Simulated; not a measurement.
# SVWN5/6-31G(d) (spherical functions) run of C3H3F3O2 (methyl trifluoroacetate)

Aim: the energy change on altering one bond length of C3H3F3O2 (methyl trifluoroacetate) at SVWN5/6-31G* (spherical functions), from 2 runs. 

Program for the calculation: unnamed code.

64 further runs of the same task are left out: 64 set aside as unsound or not needed. Runs told in other sessions of the task aren't counted.

### 1 The system as given

C3H3F3O2 has 11 atoms, charge 0, and is taken as a singlet. As SMILES, `COC(=O)C(F)(F)F`. The shape is that of a PBE0-D4/def2-TZVP optimisation. This is one conformer, not always the lowest.

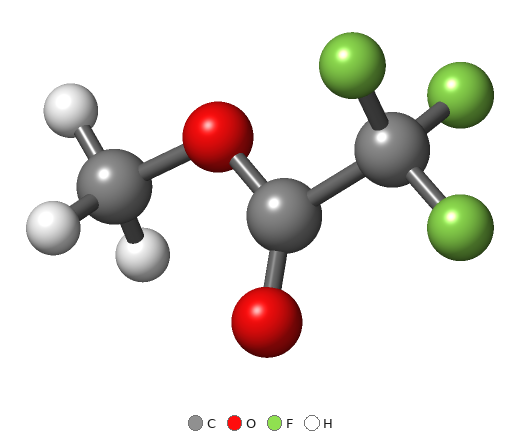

The structure, seen from a chosen angle (carbon grey, oxygen red, fluorine green, hydrogen white).

### 2 A single-point energy at SVWN5/6-31G(d) (spherical functions)

Input file input.yaml:

```yaml
basis:
  gaussian:
    orbitals: 6-31G_st_-spherical.json
crystal:
  periodic: [false, false, false]
  atoms:
    - {symbol: C, position_ang: [0.987340, -1.388300, 0.800210]}
    - {symbol: O, position_ang: [0.048370, -0.316560, 0.677640]}
    - {symbol: C, position_ang: [-0.029210, 0.230460, -0.520820]}
    - {symbol: O, position_ang: [0.592550, -0.074050, -1.492370]}
    - {symbol: C, position_ang: [-1.073790, 1.368470, -0.504200]}
    - {symbol: F, position_ang: [-0.719200, 2.313270, 0.367600]}
    - {symbol: F, position_ang: [-1.175430, 1.917080, -1.701670]}
    - {symbol: F, position_ang: [-2.270350, 0.900460, -0.147950]}
    - {symbol: H, position_ang: [0.921890, -1.718460, 1.833240]}
    - {symbol: H, position_ang: [1.992680, -1.035020, 0.570100]}
    - {symbol: H, position_ang: [0.725140, -2.197350, 0.118230]}
hamiltonian:
  xc: {name: SVWN5}
accuracy: high
output: {orbitals: {seedname: orbitals}}
```

The basis set 6-31G* is read from a file made from the Basis Set Exchange's data (not shown).

On the command line:

```bash
$ dft run input.yaml --threads 1 --pin off --max-ram 3480MiB --events-out events.jsonl --progress --plain --runs-dir runs
```

The program printed:

```text
Warning: RAYON_NUM_THREADS=1 ignored (pool sized by the plan → 1); use --threads N
Functional definition: SVWN5
  name "SVWN5"
  exchange = slater_x
  correlation = vwn5_c
2801 factors; integrals over basis functions are off by at most 9.4e-9 eV
mean field evaluation 1: about -15287.8621 eV, gradient 6.3e1 eV
mean field evaluation 2: about -15265.7752 eV, gradient 1.3e2 eV
mean field evaluation 4: about -15294.8372 eV, gradient 1.2e1 eV
mean field evaluation 8: about -15295.0911 eV, gradient 3.0e-1 eV
mean field evaluation 16: about -15295.0913 eV, gradient 7.5e-5 eV
mean field -15295.09132011 eV, -562.0842386287 hartree, gradient 9.5e-8 eV, S^2 0.000000; 0 other end points of the search recorded, 0 dependent functions left out
reference -15295.09132194 eV, -562.0842386961 hartree; 32, 32 occupied and 86, 86 virtual orbitals, 2801 factors
Total energy: -15295.09132194 eV, -562.0842386961 hartree
```

It took 9 s on 1 thread of Arm Neoverse V1, shared host; peak memory 0.38 GiB.

### 3 The distorted shape

Input file in.yaml:

```yaml
crystal:
  periodic: [false, false, false]
  atoms:
    - {symbol: C, position_ang: [0.183070, -1.670923, 0.984298]}
    - {symbol: O, position_ang: [-0.755900, -0.599183, 0.861728]}
    - {symbol: C, position_ang: [-0.833480, -0.052163, -0.336732]}
    - {symbol: O, position_ang: [-0.211720, -0.356673, -1.308282]}
    - {symbol: C, position_ang: [-1.878060, 1.085847, -0.320112]}
    - {symbol: F, position_ang: [-1.523470, 2.030647, 0.551688]}
    - {symbol: F, position_ang: [-1.979700, 1.634457, -1.517582]}
    - {symbol: F, position_ang: [-3.074620, 0.617837, 0.036138]}
    - {symbol: H, position_ang: [0.117620, -2.001083, 2.017328]}
    - {symbol: H, position_ang: [1.992680, -1.035020, 0.570100]}
    - {symbol: H, position_ang: [-0.079130, -2.479973, 0.302318]}
basis:
  gaussian: {orbitals: 6-31G_st_-spherical.json}
hamiltonian: {xc: {name: SVWN5}}
accuracy: high
output: {orbitals: {seedname: orbitals}}
```

The basis set 6-31G* is read from a file made from the Basis Set Exchange's data (not shown).

On the command line:

```bash
$ dft run in.yaml --threads 1 --pin off --max-ram 3480MiB --events-out events.jsonl --progress --plain --runs-dir runs
```

The program printed:

```text
Warning: RAYON_NUM_THREADS=1 ignored (pool sized by the plan → 1); use --threads N
Functional definition: SVWN5
  name "SVWN5"
  exchange = slater_x
  correlation = vwn5_c
2803 factors; integrals over basis functions are off by at most 9.5e-9 eV
mean field evaluation 1: about -15283.5858 eV, gradient 6.4e1 eV
mean field evaluation 2: about -15254.9898 eV, gradient 1.3e2 eV
mean field evaluation 4: about -15290.8730 eV, gradient 2.0e1 eV
mean field evaluation 8: about -15291.9058 eV, gradient 6.6e-1 eV
mean field evaluation 16: about -15291.8869 eV, gradient 1.0e-3 eV
mean field -15291.88689633 eV, -561.9664782270 hartree, gradient 8.7e-9 eV, S^2 0.000000; 0 other end points of the search recorded, 0 dependent functions left out
reference -15291.88689842 eV, -561.9664783036 hartree; 32, 32 occupied and 86, 86 virtual orbitals, 2803 factors
Total energy: -15291.88689842 eV, -561.9664783036 hartree
```

Run time: 9.6 s. Hardware: 1 thread of Arm Neoverse V1, shared host; peak memory 0.38 GiB.

### 4 Results

Level: SVWN5/6-31G* (spherical functions).

| quantity | value |
| --- | --- |
| first shape: total energy | -562.08424 Eh |
| first shape: HOMO energy | -6.89 eV |
| first shape: LUMO energy | -1.72 eV |
| first shape: HOMO–LUMO gap | 5.17 eV |
| distorted shape: total energy | -561.96648 Eh |
| distorted shape: HOMO energy | -6.96 eV |
| distorted shape: LUMO energy | -3.10 eV |
| distorted shape: HOMO–LUMO gap | 3.85 eV |
| energy change with the C1–H10 bond stretched from 1.090 to 1.962 Å | 3.204 eV |

What this shows: One bond (distorted shape) is far stretched, which a spin-restricted single reference describes badly; a broken-symmetry solution may lie lower. With the C1–H10 bond stretched from 1.090 to 1.962 Å the energy rises by 3.20 eV (309 kJ/mol). The first shape isn't relaxed at this level, so the change isn't measured from a minimum. A restricted reference can't describe the breaking bond well at this length.
